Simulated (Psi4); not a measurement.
# Run report: C2H4ClNSi, single-point calculation

System: C2H4ClNSi, SMILES C=C1N[SiH]1Cl.
Method: PBE/aug-cc-pVDZ, RKS (Psi4 1.11).

The geometry comes from this level: PBE0-D4/def2-TZVP.

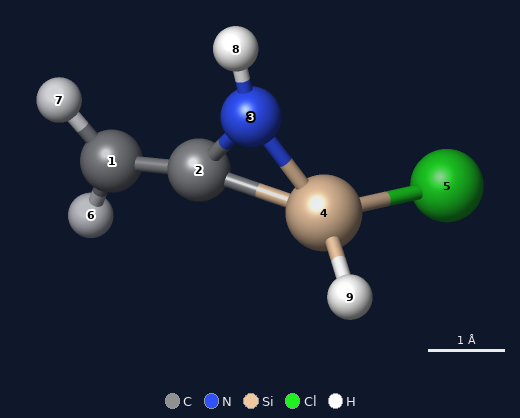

Fig. 1: The input geometry (ball-and-stick view, seen at a tilt; atoms are numbered from 1 in the order of the input).

Input (c2h4clnsi.dat)
```
memory 1.6 GB

molecule {
  C      1.494300     0.025300    -0.901400
  C      0.410500    -0.015700    -0.140600
  N     -0.518700    -0.991600     0.266000
  Si    -0.986000     0.514300     0.868100
  Cl    -2.578600     1.505600     0.077200
  H      2.026300     0.956200    -1.039600
  H      1.874500    -0.859200    -1.402600
  H     -0.640800    -1.934400    -0.065200
  H     -0.993100     0.753400     2.321100
  symmetry c1
}

set basis aug-cc-pVDZ
set scf_type df

e_tot, wfn = energy("pbe", return_wfn=True)
```

Run on 1 thread of Intel Xeon (Granite Rapids), 64 GiB of memory available, shared host.

Launch command:
```bash
psi4 -i c2h4clnsi.dat -o c2h4clnsi.out -n 1
```

Log
```
Psi4 1.11 release

   => Loading Basis Set <=

    Name: AUG-CC-PVDZ
    Role: ORBITAL
    Keyword: BASIS

         ---------------------------------------------------------
                                   SCF
                              RKS Reference
                        1 Threads,   1525 MiB Core
         ---------------------------------------------------------

  ==> Geometry <==

    Molecular point group: c1
    Full point group: C1

    Geometry (in Angstrom), charge = 0, multiplicity = 1:

       Center              X                  Y                   Z               Mass
    ------------   -----------------  -----------------  -----------------  -----------------
         C            2.445690199217    -0.471697820370    -1.073046017447    12.000000000000
         C            1.361890199217    -0.512697820370    -0.312246017447    12.000000000000
         N            0.432690199217    -1.488597820370     0.094353982553    14.003074004430
         SI          -0.034609800783     0.017302179630     0.696453982553    27.976926534650
         CL          -1.627209800783     1.008602179630    -0.094446017447    34.968852682000
         H            2.977690199217     0.459202179630    -1.211246017447     1.007825032230
         H            2.825890199217    -1.356197820370    -1.574246017447     1.007825032230
         H            0.310590199217    -2.431397820370    -0.236846017447     1.007825032230
         H           -0.041709800783     0.256402179630     2.149453982553     1.007825032230

  Running in c1 symmetry.

  Rotational constants: A =      0.26606  B =      0.06027  C =      0.05507 [cm^-1]
  Rotational constants: A =   7976.35246  B =   1806.88119  C =   1651.09569 [MHz]
  Nuclear repulsion =  260.606439386627017

  Charge       = 0
  Multiplicity = 1
  Electrons    = 54
  Nalpha       = 27
  Nbeta        = 27

  ==> Algorithm <==

  SCF Algorithm Type is DF.
  DIIS enabled.
  MOM disabled.
  Fractional occupation disabled.
  Guess Type is SAD.
  Energy threshold   = 1.00e-06
  Density threshold  = 1.00e-06
  Integral threshold = 1.00e-12

  ==> Primary Basis <==

  Basis Set: AUG-CC-PVDZ
    Blend: AUG-CC-PVDZ
    Number of shells: 69
    Number of basis functions: 159
    Number of Cartesian functions: 169
    Spherical Harmonics?: true
    Max angular momentum: 2

  ==> DFT Potential <==

   => LibXC <=

    Version 7.1.2

   => Composite Functional: PBE <=

    PBE GGA Exchange-Correlation Functional

    Deriv               =              1
    GGA                 =           TRUE
    Meta                =          FALSE

    Exchange Hybrid     =          FALSE
    MP2 Hybrid          =          FALSE

   => Exchange Functionals <=

    1.0000     XC_GGA_X_PBE

   => Correlation Functionals <=

    1.0000     XC_GGA_C_PBE

   => LibXC Density Thresholds  <==

    XC_GGA_C_PBE:  1.00E-12
    XC_GGA_X_PBE:  1.00E-15

   => Molecular Quadrature <=

    Radial Scheme          =       TREUTLER
    Pruning Scheme         =           NONE
    Nuclear Scheme         =       TREUTLER

    Blocking Scheme        =         OCTREE
    BS radius alpha        =              1
    Pruning alpha          =              1
    Radial Points          =             75
    Spherical Points       =            302
    Total Points           =         195703
    Total Blocks           =           1503
    Max Points             =            256
    Max Functions          =            159
    Weights Tolerance      =       1.00E-15

   => Loading Basis Set <=

    Name: (AUG-CC-PVDZ AUX)
    Role: JKFIT
    Keyword: DF_BASIS_SCF

  ==> Integral Setup <==

  DFHelper Memory: AOs need 0.128 GiB; user supplied 0.313 GiB.
  SCF_SUBTYPE=INCORE selected. In-core MEM_DF algorithm will be used.
  Using in-core AOs.

  ==> MemDFJK: Density-Fitted J/K Matrices <==

    J tasked:                   Yes
    K tasked:                    No
    wK tasked:                   No
    Memory [MiB]:               320
    Algorithm:                 Core
    Schwarz Cutoff:           1E-12
    Mask sparsity (%):       0.3560
    Fitting Condition:        1E-10

   => Auxiliary Basis Set <=

  Basis Set: (AUG-CC-PVDZ AUX)
    Blend: AUG-CC-PVDZ-JKFIT
    Number of shells: 212
    Number of basis functions: 642
    Number of Cartesian functions: 743
    Spherical Harmonics?: true
    Max angular momentum: 3

  Cached 100.0% of DFT collocation blocks in 0.805 [GiB].

  Minimum eigenvalue in the overlap matrix is 2.0486242491E-05.
  Reciprocal condition number of the overlap matrix is 1.9342214679E-06.
    Using symmetric orthogonalization.

  ==> Pre-Iterations <==

  SCF Guess: Superposition of Atomic Densities via on-the-fly atomic UHF (no occupation information).

   -------------------------
    Irrep   Nso     Nmo
   -------------------------
     A        159     159
   -------------------------
    Total     159     159
   -------------------------

  ==> Iterations <==

                           Total Energy        Delta E     RMS |[F,P]|

   @DF-RKS iter SAD:  -882.31878698608773   -8.82319e+02   0.00000e+00
   @DF-RKS iter   1:  -881.88757069548001    4.31216e-01   6.87421e-03 DIIS/ADIIS
   @DF-RKS iter   2:  -876.74540462391712    5.14217e+00   1.71451e-02 DIIS/ADIIS
   @DF-RKS iter   3:  -882.50360878039544   -5.75820e+00   1.88883e-03 DIIS/ADIIS
   @DF-RKS iter   4:  -882.51847137578909   -1.48626e-02   1.79275e-03 DIIS/ADIIS
   @DF-RKS iter   5:  -882.55531804936447   -3.68467e-02   8.09623e-04 DIIS/ADIIS
   @DF-RKS iter   6:  -882.56546599729029   -1.01479e-02   1.79650e-04 DIIS/ADIIS
   @DF-RKS iter   7:  -882.56586756303932   -4.01566e-04   7.14247e-05 DIIS
   @DF-RKS iter   8:  -882.56592854582652   -6.09828e-05   2.69268e-05 DIIS
   @DF-RKS iter   9:  -882.56593692712318   -8.38130e-06   5.80843e-06 DIIS
   @DF-RKS iter  10:  -882.56593743451731   -5.07394e-07   1.53303e-06 DIIS
   @DF-RKS iter  11:  -882.56593747122554   -3.67082e-08   3.37168e-07 DIIS
  Energy and wave function converged.

  ==> Post-Iterations <==

   Electrons on quadrature grid:
      Ntotal   =   53.9999968216 ; deviation = -3.178e-06

    Orbital Energies [Eh]
    ---------------------

    Doubly Occupied:

       1A   -100.689585     2A    -65.497394     3A    -14.020365
       4A     -9.933485     5A     -9.876205     6A     -9.190478
       7A     -7.012145     8A     -7.005592     9A     -7.004869
      10A     -5.122484    11A     -3.536212    12A     -3.533823
      13A     -3.531940    14A     -0.859989    15A     -0.770510
      16A     -0.659592    17A     -0.574549    18A     -0.472610
      19A     -0.428026    20A     -0.392276    21A     -0.380253
      22A     -0.342686    23A     -0.318856    24A     -0.312972
      25A     -0.298039    26A     -0.258581    27A     -0.192088

    Virtual:

      28A     -0.045574    29A     -0.034311    30A     -0.021694
      31A     -0.010512    32A      0.001575    33A      0.008953
      34A      0.019819    35A      0.032079    36A      0.036959
      37A      0.040243    38A      0.055143    39A      0.059829
      40A      0.070582    41A      0.079187    42A      0.080269
      43A      0.089483    44A      0.099003    45A      0.104939
      46A      0.109296    47A      0.118633    48A      0.120883
      49A      0.126705    50A      0.132326    51A      0.140978
      52A      0.145224    53A      0.150635    54A      0.157412
      55A      0.177479    56A      0.192710    57A      0.199252
      58A      0.199970    59A      0.209474    60A      0.233225
      61A      0.240809    62A      0.258521    63A      0.262418
      64A      0.280330    65A      0.285994    66A      0.297660
      67A      0.317962    68A      0.329843    69A      0.340551
      70A      0.356674    71A      0.359946    72A      0.362882
      73A      0.375288    74A      0.394428    75A      0.396911
      76A      0.404548    77A      0.409083    78A      0.416330
      79A      0.429016    80A      0.442183    81A      0.466364
      82A      0.468182    83A      0.478636    84A      0.488428
      85A      0.494283    86A      0.505631    87A      0.516797
      88A      0.532348    89A      0.536029    90A      0.540149
      91A      0.577909    92A      0.587851    93A      0.616112
      94A      0.625275    95A      0.640011    96A      0.669809
      97A      0.675036    98A      0.688562    99A      0.699931
     100A      0.726218   101A      0.731012   102A      0.732661
     103A      0.773329   104A      0.786574   105A      0.852983
     106A      0.863398   107A      0.889137   108A      0.900369
     109A      0.911715   110A      0.936333   111A      0.964771
     112A      0.988207   113A      1.017532   114A      1.044495
     115A      1.094544   116A      1.132857   117A      1.138314
     118A      1.151585   119A      1.178655   120A      1.200222
     121A      1.212927   122A      1.221053   123A      1.235176
     124A      1.284557   125A      1.329587   126A      1.355660
     127A      1.368754   128A      1.390037   129A      1.457543
     130A      1.501517   131A      1.530112   132A      1.555452
     133A      1.612287   134A      1.650386   135A      1.660366
     136A      1.691337   137A      1.707846   138A      1.744638
     139A      1.856836   140A      1.866532   141A      1.880855
     142A      1.930997   143A      1.977007   144A      1.986475
     145A      2.010063   146A      2.053529   147A      2.115157
     148A      2.187389   149A      2.261129   150A      2.294240
     151A      2.340817   152A      2.371256   153A      2.416731
     154A      2.476648   155A      2.588455   156A      2.726484
     157A      2.868336   158A      2.988458   159A      3.242853

    Final Occupation by Irrep:
              A
    DOCC [    27 ]
    NA   [    27 ]
    NB   [    27 ]

  @DF-RKS Final Energy:  -882.56593747122554

   => Energetics <=

    Nuclear Repulsion Energy =            260.6064393866270166
    One-Electron Energy =               -1733.6840668320267014
    Two-Electron Energy =                 658.4639839144513189
    DFT Exchange-Correlation Energy =     -67.9522939402772010
    Empirical Dispersion Energy =           0.0000000000000000
    VV10 Nonlocal Energy =                  0.0000000000000000
    Total Energy =                       -882.5659374712255385

Computation Completed

Properties will be evaluated at   0.000000,   0.000000,   0.000000 [a0]

Properties computed using the SCF density matrix

 Multipole Moments:

 ------------------------------------------------------------------------------------
     Multipole            Electronic (a.u.)      Nuclear  (a.u.)        Total (a.u.)
 ------------------------------------------------------------------------------------

 L = 1.  Multiply by 2.5417464519 to convert [e a0] to [Debye]
 Dipole X            :         -7.3186949            7.1803371           -0.1383578
 Dipole Y            :          3.3530596           -3.7985050           -0.4454454
 Dipole Z            :          0.9894465           -0.7169336            0.2725129
 Magnitude           :                                                    0.5402109

 ------------------------------------------------------------------------------------

	total time  =         11 seconds =       0.18 minutes

    Psi4 run time: 0:00:10.86
```

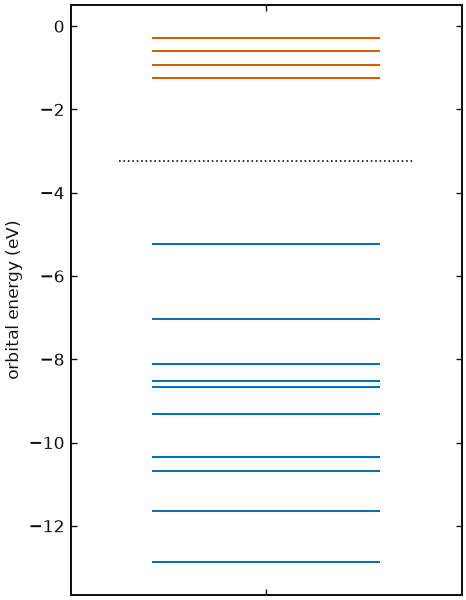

Fig. 2: Orbital energies near the frontier; the dotted line parts filled from empty levels, and levels within 0.02 eV of each other stand side by side. Highest filled −5.23 eV, lowest empty −1.24 eV, 3.99 eV apart.

Key numbers

| quantity | value |
| --- | --- |
| outcome | converged |
| total energy | −882.565937 hartree |
| basis functions | 159 |
| HOMO | −5.23 eV |
| LUMO | −1.24 eV |
| dipole moment | 1.37 D |
| wall time | 12 s |
| peak memory | 1.2 GiB |
